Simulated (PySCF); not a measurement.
Spin–spin coupling calculation of C4H8OSi2

The run: spin–spin coupling calculation of C4H8OSi2. Method and program: PBE0/6-311G** indirect spin-spin coupling, non-relativistic, gas phase (PySCF 2.14.0).

Some settings of this run were made unusual or wrong on purpose. The geometry comes from this level: GFN2-xTB. Figures and captions count atoms from 1; the log counts them from 0 in places.

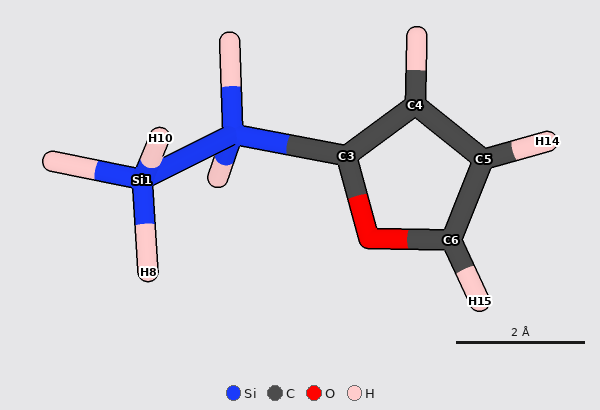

Figure 1. The structure as given in the input (stick view, seen at a tilt; atoms are numbered from 1 in the order of the input).

## Input
```
{"job": {"kind": "j", "xc": "PBE0", "basis": "6-311G**", "scf": {"level_shift": 0.9, "max_cycle": 94}}, "charge": 0, "multiplicity": 1}
Si     2.721119     0.307627    -0.544693
Si     1.174368    -0.852794     0.724527
C     -0.560083    -0.285090     0.299470
C     -1.546018     0.357070     0.998143
C     -2.623113     0.550523     0.104474
C     -2.219350     0.015148    -1.079777
O     -0.980566    -0.486194    -0.975096
H      2.558077     0.079552    -1.983120
H      4.093489    -0.084718    -0.210256
H      2.640899     1.758145    -0.341037
H      1.214031    -2.306278     0.504050
H      1.294231    -0.646256     2.174100
H     -1.501228     0.648658     2.027777
H     -3.563264     1.020210     0.311024
H     -2.707006    -0.067615    -2.031497
```

The first line tells a small driver script what to run in PySCF; the rest is the geometry in Å.

Run as:
```bash
OMP_NUM_THREADS=1 python <driver script> task.json out
```

## What the program printed
```
final grid: 122872 points
cycle   1  E = -810.8143597723  dE =  1.092e+00  |g| = 7.254e-01  |ddm| = 3.136e+00
cycle   2  E = -810.9386922948  dE = -1.243e-01  |g| = 2.947e-01  |ddm| = 4.792e-01
cycle   3  E = -810.9597027914  dE = -2.101e-02  |g| = 1.026e-01  |ddm| = 2.228e-01
cycle   4  E = -810.9641832411  dE = -4.480e-03  |g| = 5.647e-02  |ddm| = 1.420e-01
cycle   5  E = -810.9657524750  dE = -1.569e-03  |g| = 3.305e-02  |ddm| = 8.829e-02
cycle   6  E = -810.9663602334  dE = -6.078e-04  |g| = 2.026e-02  |ddm| = 5.691e-02
cycle   7  E = -810.9666122054  dE = -2.520e-04  |g| = 1.317e-02  |ddm| = 3.716e-02
cycle   8  E = -810.9667243588  dE = -1.122e-04  |g| = 9.097e-03  |ddm| = 2.441e-02
cycle   9  E = -810.9667784981  dE = -5.414e-05  |g| = 6.276e-03  |ddm| = 1.612e-02
cycle  10  E = -810.9668053189  dE = -2.682e-05  |g| = 4.451e-03  |ddm| = 1.095e-02
cycle  11  E = -810.9668188424  dE = -1.352e-05  |g| = 3.244e-03  |ddm| = 7.574e-03
cycle  12  E = -810.9668258687  dE = -7.026e-06  |g| = 2.407e-03  |ddm| = 5.362e-03
cycle  13  E = -810.9668296743  dE = -3.806e-06  |g| = 1.714e-03  |ddm| = 3.812e-03
cycle  14  E = -810.9668316611  dE = -1.987e-06  |g| = 1.287e-03  |ddm| = 2.739e-03
cycle  15  E = -810.9668327302  dE = -1.069e-06  |g| = 1.006e-03  |ddm| = 1.978e-03
cycle  16  E = -810.9668333334  dE = -6.032e-07  |g| = 7.581e-04  |ddm| = 1.451e-03
cycle  17  E = -810.9668336742  dE = -3.408e-07  |g| = 5.620e-04  |ddm| = 1.074e-03
cycle  18  E = -810.9668338614  dE = -1.872e-07  |g| = 4.290e-04  |ddm| = 7.885e-04
cycle  19  E = -810.9668339670  dE = -1.057e-07  |g| = 3.306e-04  |ddm| = 5.849e-04
cycle  20  E = -810.9668340271  dE = -6.010e-08  |g| = 2.567e-04  |ddm| = 4.364e-04
cycle  21  E = -810.9668340619  dE = -3.476e-08  |g| = 1.980e-04  |ddm| = 3.275e-04
cycle  22  E = -810.9668340821  dE = -2.024e-08  |g| = 1.511e-04  |ddm| = 2.468e-04
cycle  23  E = -810.9668340936  dE = -1.148e-08  |g| = 1.183e-04  |ddm| = 1.854e-04
cycle  24  E = -810.9668341004  dE = -6.752e-09  |g| = 9.213e-05  |ddm| = 1.401e-04
cycle  25  E = -810.9668341043  dE = -3.934e-09  |g| = 7.155e-05  |ddm| = 1.062e-04
cycle  26  E = -810.9668341066  dE = -2.336e-09  |g| = 5.555e-05  |ddm| = 8.074e-05
cycle  27  E = -810.9668341080  dE = -1.390e-09  |g| = 4.343e-05  |ddm| = 6.148e-05
cycle  28  E = -810.9668341088  dE = -8.231e-10  |g| = 3.404e-05  |ddm| = 4.710e-05
cycle  29  E = -810.9668341093  dE = -4.982e-10  |g| = 2.682e-05  |ddm| = 3.600e-05
level shift removed, Fock matrix diagonalised once more
converged SCF energy = -810.9668341093

Indirect spin-spin couplings (Hz)
  i      j    bonds     total        FC       PSO       DSO        SD
  0 Si   1 Si   1     74.758    73.395    -1.340     0.035     2.668
  0 Si   2 C    2     -0.851    -1.071     0.075    -0.015     0.160
  0 Si   3 C    3     -1.888    -1.831    -0.042     0.021    -0.036
  0 Si   4 C    4      0.489     0.450    -0.019     0.029     0.028
  0 Si   5 C    4     -0.723    -0.653    -0.024     0.028    -0.074
  0 Si   6 O    3     -0.320    -0.307    -0.030     0.009     0.009
  0 Si   7 H    1   -170.072  -170.239     0.325    -0.176     0.017
  0 Si   8 H    1   -159.494  -159.616     0.260    -0.163     0.026
  0 Si   9 H    1   -168.380  -168.535     0.305    -0.173     0.022
  0 Si  10 H    2    -10.026   -10.110    -0.008     0.153    -0.060
  0 Si  11 H    2     -6.402    -6.498    -0.004     0.162    -0.062
  0 Si  12 H    4      0.793     0.746    -0.067     0.099     0.017
  0 Si  13 H    5     -0.319    -0.360    -0.112     0.141     0.011
  0 Si  14 H    5      0.833     0.793    -0.088     0.109     0.019
  1 Si   2 C    1    -69.516   -69.881     1.721    -0.147    -1.210
  1 Si   3 C    2     -9.058    -8.899    -0.069     0.010    -0.099
  1 Si   4 C    3     -3.550    -3.472    -0.070     0.050    -0.059
  1 Si   5 C    3     -3.843    -3.539    -0.221     0.060    -0.144
  1 Si   6 O    2     14.111    14.214    -0.155     0.009     0.044
  1 Si   7 H    2     -3.815    -3.897     0.017     0.129    -0.065
  1 Si   8 H    2     -6.178    -6.251     0.024     0.125    -0.076
  1 Si   9 H    2     -4.089    -4.176     0.019     0.129    -0.061
  1 Si  10 H    1   -174.089  -174.370     0.532    -0.281     0.030
  1 Si  11 H    1   -170.551  -170.792     0.476    -0.279     0.045
  1 Si  12 H    3     -1.511    -1.498    -0.042     0.027     0.003
  1 Si  13 H    4     -0.315    -0.292    -0.211     0.230    -0.041
  1 Si  14 H    4     -1.113    -1.081    -0.238     0.238    -0.033
  2 C    3 C    1     62.858    69.996    -7.445     0.307         -
  2 C    4 C    2      0.545     0.601    -0.078     0.023         -
  2 C    5 C    2      0.371     1.168    -0.787    -0.009         -
  2 C    6 O    1     33.277    26.548     6.898    -0.170         -
  2 C    7 H    3     -0.535    -0.519    -0.045     0.029         -
  2 C    8 H    3      6.128     6.312     0.072    -0.256         -
  2 C    9 H    3     -0.236    -0.256    -0.066     0.085         -
  2 C   10 H    2     -1.272    -1.205    -0.096     0.029         -
  2 C   11 H    2      5.693     5.809    -0.193     0.077         -
  2 C   12 H    2     11.163    12.413    -1.004    -0.245         -
  2 C   13 H    3      6.411     6.614     0.326    -0.530         -
  2 C   14 H    3      5.993     6.328     0.311    -0.646         -
  3 C    4 C    1     53.799    58.242    -4.697     0.254         -
  3 C    5 C    2      1.977     2.087    -0.120     0.010         -
  3 C    6 O    2      2.238     0.696     1.535     0.007         -
  3 C    8 H    4      0.465     0.567     0.120    -0.223         -
  3 C    9 H    4     -0.156    -0.166     0.004     0.006         -
  3 C   10 H    3      2.813     2.902     0.155    -0.245         -
  3 C   11 H    3      0.172     0.242    -0.177     0.107         -
  3 C   12 H    1    158.582   157.297     0.303     0.982         -
  3 C   13 H    2      3.128     3.927    -0.409    -0.389         -
  3 C   14 H    3      5.737     6.043     0.304    -0.610         -
  4 C    5 C    1     73.092    80.126    -7.295     0.261         -
  4 C    6 O    2      1.283    -0.048     1.316     0.015         -
  4 C   10 H    4     -0.595    -0.476     0.131    -0.250         -
  4 C   11 H    4     -0.160    -0.084     0.128    -0.205         -
  4 C   12 H    2      3.357     4.139    -0.403    -0.379         -
  4 C   13 H    1    159.632   158.266     0.444     0.922         -
  4 C   14 H    2     11.138    12.175    -0.525    -0.512         -
  5 C    6 O    1     27.700    20.436     7.410    -0.145         -
  5 C   10 H    4      0.495     0.574     0.163    -0.241         -
  5 C   11 H    4      0.663     0.803     0.178    -0.319         -
  5 C   12 H    3      6.496     6.763     0.316    -0.583         -
  5 C   13 H    2      9.870    11.165    -0.894    -0.402         -
  5 C   14 H    1    183.364   182.356    -0.046     1.054         -
  6 O    8 H    4      0.275     0.205    -0.041     0.111         -
  6 O   10 H    3      0.462     0.446     0.060    -0.044         -
  6 O   11 H    3     -7.333    -7.517    -0.012     0.196         -
  6 O   12 H    3     -2.954    -3.358     0.079     0.325         -
  6 O   13 H    3     -3.029    -3.384     0.018     0.337         -
  6 O   14 H    2    -17.199   -18.266     0.910     0.157         -
  7 H    8 H    2     -5.947    -4.968     0.882    -1.861         -
  7 H    9 H    2     -5.384    -4.416     0.834    -1.801         -
  7 H   10 H    3     -1.068    -0.835     0.169    -0.403         -
  7 H   11 H    3     10.428    11.478     0.820    -1.870         -
  7 H   12 H    5     -0.285     0.007     0.537    -0.829         -
  7 H   13 H    6     -0.152    -0.007     0.515    -0.660         -
  8 H    9 H    2     -5.699    -4.723     0.879    -1.854         -
  8 H   10 H    3     -1.577    -1.315     0.196    -0.458         -
  8 H   11 H    3     -1.191    -0.921     0.193    -0.464         -
  8 H   12 H    5     -0.488    -0.149     0.382    -0.721         -
  8 H   14 H    6     -0.448    -0.130     0.504    -0.822         -
  9 H   10 H    3     10.521    11.564     0.827    -1.870         -
  9 H   11 H    3     -0.965    -0.702     0.187    -0.450         -
 10 H   11 H    2     -3.993    -3.080     0.684    -1.597         -
 10 H   12 H    4     -1.199    -0.808     0.596    -0.987         -
 10 H   13 H    5      0.194     0.457     0.802    -1.065         -
 10 H   14 H    5     -1.012    -0.846     0.677    -0.843         -
 11 H   12 H    4      0.474     0.115    -0.674     1.033         -
 12 H   13 H    3      2.928     3.145     0.769    -0.986         -
 13 H   14 H    3      1.671     1.999     0.877    -1.205         -
```

## What the run reported

- outcome: converged
- total energy: −810.966834 hartree
- HOMO: −6.58 eV
- LUMO: −0.21 eV
- dipole moment: 0.96 D
- hardware: 1 CPU thread, shared host
- wall time: 29 s
- peak memory: 0.87 GiB

Some settings of this run were drawn to be unusual or wrong. It converged; results that depend on the unusual settings are not reference values.

Hardware: one thread of AMD EPYC 9R45. The machine was shared with other jobs.
